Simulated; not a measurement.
# ClH5MgSi: the cost of one run

Program: an electronic-structure code. Level of theory: RKS PBE0/def2-SVP. These are calculated values, not measurements.

## 1. The system as given

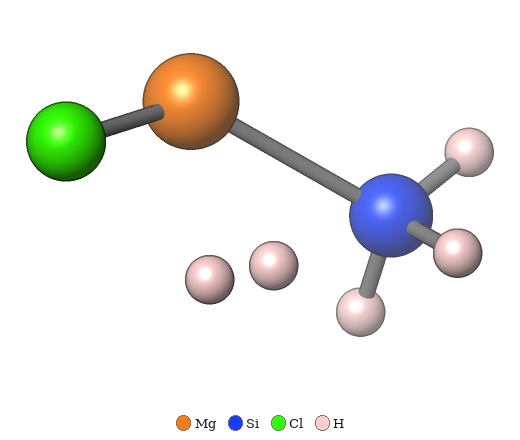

The starting structure, seen from a chosen angle (magnesium orange, silicon blue, chlorine green, hydrogen pink).

Coordinates:

```xyz
8

Mg   -0.6850   -0.5410   -1.7330
Si    1.1308   -0.2303    0.5610
Cl   -2.6278    0.3671   -2.2530
H    -0.6538    0.3168    0.3224
H    -1.5538    0.5638    0.0564
H     0.5710   -0.9107    1.7499
H     1.3222    1.2053    0.8637
H     2.4964   -0.7709    0.4326
```

## 2. A restrained relaxation towards end A

Springs on the bonds that form and break draw the guess towards this end; the thresholds are loose.

The input, input.yaml:

```yaml
crystal:
  periodic: [false, false, false]
  atoms:
    - { symbol: Mg, position_ang: [-0.685, -0.541, -1.733] }
    - { symbol: Si, position_ang: [1.1308, -0.2303, 0.561] }
    - { symbol: Cl, position_ang: [-2.6278, 0.3671, -2.253] }
    - { symbol: H, position_ang: [-0.6538, 0.3168, 0.3224] }
    - { symbol: H, position_ang: [-1.5538, 0.5638, 0.0564] }
    - { symbol: H, position_ang: [0.571, -0.9107, 1.7499] }
    - { symbol: H, position_ang: [1.3222, 1.2053, 0.8637] }
    - { symbol: H, position_ang: [2.4964, -0.7709, 0.4326] }
basis:
  gaussian: { orbitals: def2-SVP }
hamiltonian:
  xc: pbe0
relax:
  f_tol: 0.15
  max_steps: 25
  restrain:
    - { distance: [0, 4], at: 3.02, k: 30.0 }
    - { distance: [3, 1], at: 2.72, k: 30.0 }
    - { distance: [0, 1], at: 2.52, k: 30.0 }
    - { distance: [3, 4], at: 0.62, k: 30.0 }
```

The run is started by

```
dft run input.yaml --threads 2 --pin off --max-ram 3072MiB --backend cpu --events-out ev --progress --plain --runs-dir out
```

**Question.** How long does this run take on 2 threads of Intel Xeon 6975P-C (Granite Rapids), shared host, and how much memory does it need?

About 11 s, with a peak of 0.17 GiB.
